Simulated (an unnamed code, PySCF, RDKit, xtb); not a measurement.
# Which structure has the formula C2H2Ca?, part 2 of 2

Task: start from the formula C2H2Ca, draw up candidate structures, narrow them down in stages, and characterise the one that lies lowest at 298.15 K.

xtb, the unnamed code and PySCF; isolated molecules.

## 12. Density, orbitals and dipole (PBE0/def2-TZVPD)

File input.yaml:

```yaml
basis:
  gaussian:
    orbitals: def2-TZVPD
crystal:
  periodic: [false, false, false]
  atoms:
    - {symbol: C, position_ang: [-0.994272, -0.435525, -0.035492]}
    - {symbol: C, position_ang: [-2.199149, -0.571451, 0.206527]}
    - {symbol: Ca, position_ang: [1.255388, -0.264965, -0.630772]}
    - {symbol: H, position_ang: [3.067887, 0.461358, -0.095979]}
    - {symbol: H, position_ang: [-3.248175, -0.684596, 0.426196]}
hamiltonian:
  xc: {name: PBE0}
output:
  forces: true
  orbitals: {seedname: orbitals}
```

The run is started by

```sh
$ dft run input.yaml --threads 1 --pin off --max-ram 2610MiB --events-out events.jsonl --progress --plain --runs-dir runs
```

The log of the run (excerpt; [...] marks lines left out):

```text
Warning: RAYON_NUM_THREADS=1 ignored (pool sized by the plan → 1); use --threads N
Functional definition: PBE0
  name "PBE0"
[...]
849 factors; their error is unknown
[...]
mean field -20535.19202945 eV, -754.6543878292 hartree, gradient 3.6e-5 eV, S^2 0.000000; 0 other end points of the search recorded, 0 dependent functions left out
[...]
reference -20535.19207272 eV, -754.6543894194 hartree; 17, 17 occupied and 111, 111 virtual orbitals, 849 factors
Total energy: -20535.19207272 eV, -754.6543894194 hartree
Atom 0 at    -0.994272    -0.435525    -0.035492 Å, force    -1.335744    -0.154322     0.262047 eV/Å
Atom 1 at    -2.199149    -0.571451     0.206527 Å, force     0.994044     0.109234    -0.204679 eV/Å
Atom 2 at     1.255388    -0.264965    -0.630772 Å, force    -0.017242     0.013130     0.029431 eV/Å
Atom 3 at     3.067887     0.461358    -0.095979 Å, force    -0.000740    -0.008581    -0.014488 eV/Å
Atom 4 at    -3.248175    -0.684596     0.426196 Å, force     0.359681     0.040540    -0.072309 eV/Å
Dipole moment:     0.048163    -0.389336    -0.689671 e Å
```

Wall time 3.3 s (1 thread of Intel Xeon Platinum 8375C at 2.90GHz (Ice Lake), shared host).

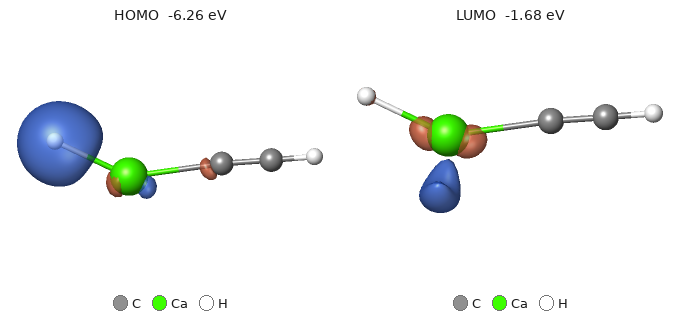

Frontier orbitals of this run, surfaces at ±0.2 Å^-3/2.

## 13. Frequencies after a tight-binding relaxation (GFN2-xTB)

File start.xyz:

```xyz
5
c426
C     -0.994272    -0.435525    -0.035492
C     -2.199149    -0.571451     0.206527
Ca     1.255388    -0.264965    -0.630772
H      3.067887     0.461358    -0.095979
H     -3.248175    -0.684596     0.426196
```

The run is started by

```sh
$ xtb start.xyz --gfn 2 --ohess tight
```

The log of the run (excerpt; [...] marks lines left out):

```text
* xtb version 6.7.1
[...]
          :  # basis functions                  20          :
[...]
          :  # electrons                        12          :
[...]
          :  Hamiltonian                  GFN2-xTB          :
[...]
          :  net charge                          0          :
          :  unpaired electrons                  0          :
[...]
   *** convergence criteria satisfied after 32 iterations ***
[...]
   *** GEOMETRY OPTIMIZATION CONVERGED AFTER 16 ITERATIONS ***
[...]
   *** convergence criteria satisfied after 3 iterations ***
[...]
         ::                     SUMMARY                     ::
         :::::::::::::::::::::::::::::::::::::::::::::::::::::
         :: total energy              -5.657376500543 Eh    ::
         :: gradient norm              0.000204834397 Eh/a0 ::
         :: HOMO-LUMO gap              3.604501386785 eV    ::
         ::.................................................::
         :: SCC energy                -5.792606247778 Eh    ::
         :: -> isotropic ES            0.041380879239 Eh    ::
         :: -> anisotropic ES          0.012237278192 Eh    ::
         :: -> anisotropic XC          0.010982175673 Eh    ::
         :: -> dispersion             -0.002131631482 Eh    ::
         :: repulsion energy           0.135229747235 Eh    ::
         :: add. restraining           0.000000000000 Eh    ::
         :: total charge               0.000000000000 e     ::
         :::::::::::::::::::::::::::::::::::::::::::::::::::::
[...]
         6        2.0000           -0.3577093              -9.7338 (HOMO)
         7                         -0.2252463              -6.1293 (LUMO)
[...]
     #   Z          covCN         q      C6AA      α(0)
     1   6 C        1.749    -0.228    38.077     9.980
     2   6 C        1.999    -0.101    33.829     9.393
     3  20 Ca       1.673     0.561   203.241    35.943
     4   1 H        0.814    -0.264    17.473     6.562
Molecule has the following symmetry elements: (sigma)
It seems to be the Cs point group
     5   1 H        0.927     0.033     2.547     2.495
[...]
          | TOTAL ENERGY               -5.657376500533 Eh   |
          | TOTAL ENTHALPY             -5.631376655381 Eh   |
          | TOTAL FREE ENERGY          -5.665420033399 Eh   |
          | GRADIENT NORM               0.000204870825 Eh/α |
[...]
```

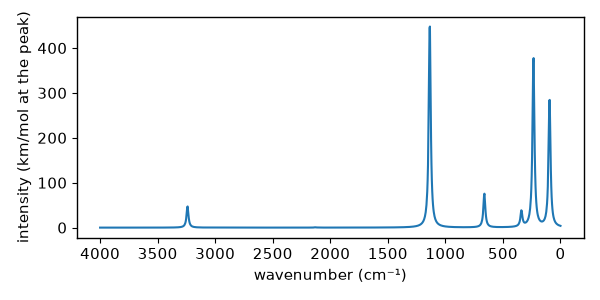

Harmonic infrared spectrum, unscaled, lines broadened by 10 cm⁻¹.

## 14. Electronic excitations (TD-CAM-B3LYP/def2-SVPD)

An in-house driver calls PySCF's response routines at TD-CAM-B3LYP/def2-SVPD; it has no typed input.

The log of the run:

```text
coarse grid: 5840 points
cycle   1  E = -754.6826800205  dE = -1.932e-02  |g| = 3.965e-01  |ddm| = 4.278e+00
cycle   2  E = -754.6859851186  dE = -3.305e-03  |g| = 4.270e-01  |ddm| = 1.419e+00
cycle   3  E = -754.7356703851  dE = -4.969e-02  |g| = 1.076e-01  |ddm| = 7.133e-01
cycle   4  E = -754.7387890637  dE = -3.119e-03  |g| = 2.756e-02  |ddm| = 2.314e-01
cycle   5  E = -754.7391420767  dE = -3.530e-04  |g| = 4.403e-03  |ddm| = 9.449e-02
cycle   6  E = -754.7391658538  dE = -2.378e-05  |g| = 1.493e-03  |ddm| = 3.015e-02
cycle   7  E = -754.7391689253  dE = -3.072e-06  |g| = 3.744e-04  |ddm| = 9.084e-03
final grid: 46240 points
cycle   8  E = -754.7480529594  dE = -7.055e-06  |g| = 7.742e-04  |ddm| = 2.512e-02
cycle   9  E = -754.7480531004  dE = -1.411e-07  |g| = 5.301e-04  |ddm| = 3.727e-03
cycle  10  E = -754.7480531910  dE = -9.055e-08  |g| = 7.834e-05  |ddm| = 9.905e-04
cycle  11  E = -754.7480531956  dE = -4.649e-09  |g| = 3.627e-05  |ddm| = 3.384e-04
cycle  12  E = -754.7480531962  dE = -5.418e-10  |g| = 2.378e-05  |ddm| = 8.540e-05
converged SCF energy = -754.7480531962

Static polarisability (au): isotropic 59.269, principal 48.398 49.367 80.040

Singlet excitations
state   eV       nm        f      main configurations
  1   3.6837    336.6   0.02876   H->L 0.91
  2   4.6286    267.9   0.02908   H->L+1 0.52, H->L+4 0.35
  3   4.6677    265.6   0.01758   H->L+2 0.53, H->L+5 0.39
  4   4.7365    261.8   0.01830   H-1->L 0.88
  5   4.7438    261.4   0.02020   H-2->L 0.90
  6   4.9831    248.8   0.12556   H->L+3 0.38, H->L+5 0.32, H->L+2 0.17
  7   4.9877    248.6   0.11182   H->L+6 0.71, H->L+1 0.19
  8   5.1525    240.6   0.00026   H-2->L+4 0.23, H->L+4 0.20, H-2->L+1 0.11

Triplet excitations (Tamm-Dancoff, eV): 3.1384 4.2504 4.3078
```

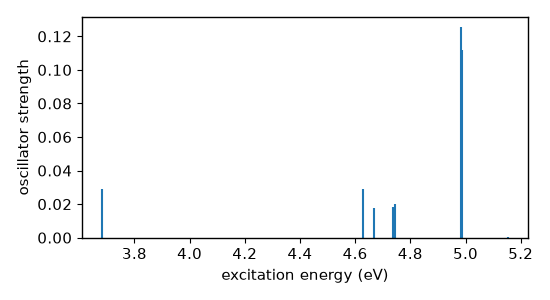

Vertical excitations as sticks.

The roots found:

| excited state | energy (eV) | strength |
| --- | --- | --- |
| 1 | 3.684 | 0.0288 |
| 2 | 4.629 | 0.0291 |
| 3 | 4.668 | 0.0176 |
| 4 | 4.737 | 0.0183 |
| 5 | 4.744 | 0.0202 |
| 6 | 4.983 | 0.1256 |
| 7 | 4.988 | 0.1118 |
| 8 | 5.152 | 0.0003 |

## 15. NMR shieldings (GIAO PBE0/pcSseg-1)

An in-house driver calls PySCF's response routines at GIAO PBE0/pcSseg-1; it has no typed input.

The log of the run:

```text
coarse grid: 5840 points
cycle   1  E = -754.4674878532  dE = -1.172e-04  |g| = 4.636e-01  |ddm| = 2.768e+00
cycle   2  E = -754.4252564136  dE =  4.223e-02  |g| = 6.103e-01  |ddm| = 1.032e+00
cycle   3  E = -754.5269092492  dE = -1.017e-01  |g| = 1.815e-01  |ddm| = 6.222e-01
cycle   4  E = -754.5355969648  dE = -8.688e-03  |g| = 3.532e-02  |ddm| = 1.695e-01
cycle   5  E = -754.5359563218  dE = -3.594e-04  |g| = 6.151e-03  |ddm| = 4.544e-02
cycle   6  E = -754.5359704566  dE = -1.413e-05  |g| = 1.616e-03  |ddm| = 9.517e-03
cycle   7  E = -754.5359711091  dE = -6.525e-07  |g| = 3.172e-04  |ddm| = 1.949e-03
final grid: 46240 points
cycle   8  E = -754.5412229877  dE = -7.269e-06  |g| = 3.362e-03  |ddm| = 1.056e-02
cycle   9  E = -754.5412224138  dE =  5.738e-07  |g| = 3.495e-03  |ddm| = 6.634e-03
cycle  10  E = -754.5412258144  dE = -3.401e-06  |g| = 7.262e-04  |ddm| = 3.765e-03
cycle  11  E = -754.5412259303  dE = -1.159e-07  |g| = 3.141e-04  |ddm| = 7.466e-04
cycle  12  E = -754.5412259552  dE = -2.487e-08  |g| = 1.214e-05  |ddm| = 2.101e-04
cycle  13  E = -754.5412259552  dE = -4.104e-11  |g| = 4.117e-06  |ddm| = 1.852e-05
converged SCF energy = -754.5412259552

GIAO shielding tensors (ppm)
atom      isotropic    diamagn.    paramagn.     s11        s22        s33       span
  0 C       60.116     268.662    -208.546    -52.306    -50.633    283.286    335.592
  1 C       92.242     261.395    -169.153     -2.381      0.093    279.013    281.393
  2 Ca     932.171    1417.353    -485.182    674.914    747.900   1373.697    698.783
  3 H       25.734      25.912      -0.178     22.108     22.485     32.610     10.502
  4 H       30.218      31.822      -1.604     24.737     24.806     41.110     16.373
```

Isotropic shieldings, averaged over atoms that the bond graph makes equivalent (absolute, not shifts):

| atoms | shielding (ppm) |
| --- | --- |
| C1 | 60.1 |
| C2 | 92.2 |
| Ca3 | 932.2 |
| H4 | 25.73 |
| H5 | 30.22 |

## 16. The cation at the same geometry (PBE0/def2-TZVPD)

input.yaml, as its differences from that of step 12:

```diff
@@ -1,4 +1 @@
-basis:
-  gaussian:
-    orbitals: def2-TZVPD
 crystal:
@@ -11,6 +8,6 @@
     - {symbol: H, position_ang: [-3.248175, -0.684596, 0.426196]}
-hamiltonian:
-  xc: {name: PBE0}
-output:
-  forces: true
-  orbitals: {seedname: orbitals}
+basis:
+  gaussian: {orbitals: def2-TZVPD}
+total_charge: 1
+magnetization: {spin_polarized: true, initial_magnetization: 1}
+hamiltonian: {xc: {name: PBE0}}
```

The run is started by

```sh
$ dft run input.yaml --threads 1 --pin off --max-ram 2610MiB --events-out events.jsonl --progress --plain --runs-dir runs
```

The log of the run:

```text
Warning: RAYON_NUM_THREADS=1 ignored (pool sized by the plan → 1); use --threads N
Functional definition: PBE0
  name "PBE0"
  parameter a = 0.25
  parameter kappa = 0.804
  parameter beta = 0.06672455060314922
  exchange = (1 - a)*pbe_x(kappa = kappa, mu = beta*pi^2/3) + a*exact_x
  correlation = pbe_c(beta = beta)
849 factors; their error is unknown
mean field evaluation 1: about -20482.4666 eV, gradient 6.9e1 eV
mean field evaluation 2: about -19895.0083 eV, gradient 1.5e2 eV
mean field evaluation 4: about -20515.0498 eV, gradient 4.9e1 eV
mean field evaluation 8: about -20526.6770 eV, gradient 1.0e0 eV
mean field evaluation 16: about -20526.8044 eV, gradient 3.4e-3 eV
mean field evaluation 32: about -20526.7347 eV, gradient 2.6e0 eV
mean field -20526.80435898 eV, -754.3461466246 hartree, gradient 9.0e-6 eV, S^2 0.763711; 5 other end points of the search recorded, 0 dependent functions left out
reference -20526.80439744 eV, -754.3461480383 hartree; 17, 16 occupied and 111, 112 virtual orbitals, 849 factors
Total energy: -20526.80439744 eV, -754.3461480383 hartree
```

Wall time 29 s (1 thread of Intel Xeon Platinum 8375C at 2.90GHz (Ice Lake), shared host).

Difference from the parent: 8.39 eV.

## 17. The anion at the same geometry (PBE0/def2-TZVPD)

input.yaml, as its differences from that of step 16:

```diff
@@ -10,4 +10,5 @@
   gaussian: {orbitals: def2-TZVPD}
-total_charge: 1
+total_charge: -1
 magnetization: {spin_polarized: true, initial_magnetization: 1}
 hamiltonian: {xc: {name: PBE0}}
+scf: {lower_state_search: "off"}
```

The run is started by

```sh
$ dft run input.yaml --threads 1 --pin off --max-ram 2610MiB --events-out events.jsonl --progress --plain --runs-dir runs
```

The log of the run (excerpt; [...] marks lines left out):

```text
Warning: RAYON_NUM_THREADS=1 ignored (pool sized by the plan → 1); use --threads N
Functional definition: PBE0
  name "PBE0"
[...]
849 factors; their error is unknown
[...]
mean field -20535.74188004 eV, -754.6745944657 hartree, gradient 6.8e-6 eV, S^2 0.750521; 0 other end points of the search recorded, 0 dependent functions left out
reference -20535.74191928 eV, -754.6745959079 hartree; 18, 17 occupied and 110, 111 virtual orbitals, 849 factors
Total energy: -20535.74191928 eV, -754.6745959079 hartree
Checks for a lower state left out: stability, starts, cluster_reference, orbital_swaps, neighbouring_geometries, increment
```

Run time: 4.5 s. Hardware: 1 thread of Intel Xeon Platinum 8375C at 2.90GHz (Ice Lake), shared host.

Parent less the species with the added electron: 0.55 eV.

## 18. The triplet at the same geometry (PBE0/def2-TZVPD)

input.yaml, as its differences from that of step 17:

```diff
@@ -9,6 +9,9 @@
 basis:
-  gaussian: {orbitals: def2-TZVPD}
-total_charge: -1
-magnetization: {spin_polarized: true, initial_magnetization: 1}
-hamiltonian: {xc: {name: PBE0}}
-scf: {lower_state_search: "off"}
+  gaussian:
+    orbitals: def2-TZVPD
+magnetization:
+  spin_polarized: true
+  initial_magnetization: 2
+hamiltonian:
+  xc: pbe0
+total_charge: 0
```

The run is started by

```sh
$ dft run input.yaml --threads 1 --pin off --max-ram 2610MiB --events-out events.jsonl --progress --plain --runs-dir runs
```

The log of the run:

```text
Warning: RAYON_NUM_THREADS=1 ignored (pool sized by the plan → 1); use --threads N
Functional definition: PBE0
  name "PBE0"
  parameter a = 0.25
  parameter kappa = 0.804
  parameter beta = 0.06672455060314922
  exchange = (1 - a)*pbe_x(kappa = kappa, mu = beta*pi^2/3) + a*exact_x
  correlation = pbe_c(beta = beta)
849 factors; their error is unknown
mean field evaluation 1: about -20512.6339 eV, gradient 4.9e1 eV
mean field evaluation 2: about -20237.5042 eV, gradient 1.5e2 eV
mean field evaluation 4: about -20530.8930 eV, gradient 1.1e1 eV
mean field evaluation 8: about -20531.8501 eV, gradient 3.6e-1 eV
mean field evaluation 16: about -20531.9029 eV, gradient 4.8e-3 eV
mean field evaluation 32: about -20531.6979 eV, gradient 1.7e0 eV
mean field -20531.90285046 eV, -754.5335127308 hartree, gradient 4.4e-5 eV, S^2 2.002567; 6 other end points of the search recorded, 0 dependent functions left out
reference -20531.90289157 eV, -754.5335142416 hartree; 18, 16 occupied and 110, 112 virtual orbitals, 849 factors
Total energy: -20531.90289157 eV, -754.5335142416 hartree
```

It took 10 s on 1 thread of Intel Xeon Platinum 8375C at 2.90GHz (Ice Lake), shared host.

It lies 3.29 eV above the singlet.

## 19. Stability of the closed-shell solution (PBE0/def2-SVP)

File calc.py:

```python
# C#[C][CaH]
from pyscf import gto, dft

mol = gto.Mole()
mol.atom = '''
C       -0.994272      -0.435525      -0.035492
C       -2.199149      -0.571451       0.206527
Ca       1.255388      -0.264965      -0.630772
H        3.067887       0.461358      -0.095979
H       -3.248175      -0.684596       0.426196
'''
mol.verbose = 3
mol.spin = 0
mol.max_memory = 1860
mol.charge = 0
mol.basis = 'def2-svp'
mol.build()

calc0 = dft.RKS(mol, xc='pbe0')
calc0 = calc0.density_fit(auxbasis='def2-universal-jkfit')
calc0.grids.level = 3
calc0.max_cycle = 100
calc0.kernel()
if not calc0.converged:
    calc0 = calc0.newton().run(calc0.mo_coeff, calc0.mo_occ)

etot = calc0.e_tot
print('E(%s) = %.9f' % ('PBE0', etot))
mo_i, mo_e, stable_i, stable_e = calc0.stability(internal=True, external=True, return_status=True)
print('stable: internal', stable_i, 'external', stable_e)
```

The run is started by

```sh
$ OMP_NUM_THREADS=1 python calc.py
```

The log of the run:

```text
converged SCF energy = -754.481179039301
E(PBE0) = -754.481179039
<class 'pyscf.df.df_jk.DFRKS'> wavefunction is stable in the internal stability analysis
<class 'pyscf.df.df_jk.DFRKS'> wavefunction is stable in the real -> complex stability analysis
<class 'pyscf.df.df_jk.DFRKS'> wavefunction is stable in the RHF/RKS -> UHF/UKS stability analysis
stable: internal True external True
```

## 20. Results

This closing draws on all 2 parts.

```
                                                     quantity                                                                   value
                                       lowest structure found                                                 C#[C][CaH], singlet, Cs
                                                next finalist                      [CH2][C][Ca] ‡, triplet, 22.9 kcal/mol higher in G
                    share at equilibrium, among the finalists                                                                 100.0 %
                                                       funnel  12 starts, 5 minima at GFN2-xTB, 7 screening runs, 4 relaxed, 3 ranked
harmonic wavenumbers, lowest and highest (r2SCAN-D4/def2-SVP)                                                       106 and 3427 cm⁻¹
                          rotational constants, same geometry                                              14.03, 0.1051, 0.1043 cm⁻¹
                              dipole moment (PBE0/def2-TZVPD)                                                                  3.81 D
                                HOMO energy (PBE0/def2-TZVPD)                                                                -6.26 eV
                                LUMO energy (PBE0/def2-TZVPD)                                                                -1.68 eV
                              HOMO–LUMO gap (PBE0/def2-TZVPD)                                                                 4.59 eV
                   lowest excitation (TD-CAM-B3LYP/def2-SVPD)                                                     3.68 eV (f = 0.029)
          lowest triplet excitation, same level, Tamm-Dancoff                                                                 3.14 eV
                                   vertical ionisation energy                                                                 8.39 eV
                                   vertical electron affinity                                                                 0.55 eV
                                vertical triplet less singlet                                                                +3.29 eV
```

The lowest structure found is `C#[C][CaH]`. Among the finalists first place is clear (22.9 kcal/mol); structures outside the list aren't covered. r2SCAN-D4/def2-SVP, relaxed and MP2/def2-TZVPP already put its bonding pattern lowest among the structures in one piece; HF/def2-TZVPP favours the triplet [CH2][C][Ca] ‡. The search is not exhaustive (a finite list of starts, one conformer a finalist), so a lower isomer can't be ruled out. Bonds to the alkali or alkaline-earth atom are largely ionic, and its place along soft bends is ill-defined. The lowest isomer need not be the one that is made and kept in a bottle, which depends on barriers.

‡ marks the bonded skeleton alone, with all bonds drawn single: no Lewis structure was assigned that passes a check against the bond lengths.
